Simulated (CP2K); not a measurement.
# The O K edge of 4-carboxypyridine in the gas phase

The O K edge of one free molecule of 4-carboxypyridine (C₆H₅NO₂), computed by linear-response time-dependent DFT in CP2K (PBE with 45 % exact exchange, aug-cc-pVDZ basis) at a relaxed geometry; the core level is corrected by the GW2X method. Each line is drawn as a Gaussian of 0.6 eV full width. Dashed lines mark the ionisation thresholds.

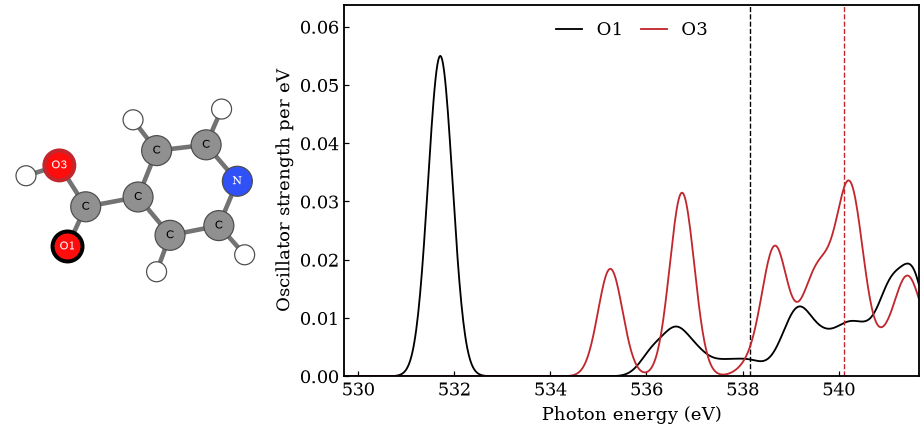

The first maxima lie at 531.7 eV for O1 (bonded to C) and 535.2 eV for O3 (bonded to C and H). The level of O3 is the deepest: its ionisation energy, 540.1 eV, exceeds that of O1 by 2.0 eV. Vibrations and relativity are left out; lines and thresholds can be off by up to about 3 eV. Above the threshold the continuum is cut into single lines by the finite basis, so their positions mean little.

Measured cost: 56 s on 2 threads of Arm Neoverse V1, shared host (CP2K, core-level spectrum, PBEh(45%), all-electron, C6H5NO2, 14 atoms, basis aug-cc-pVDZ).
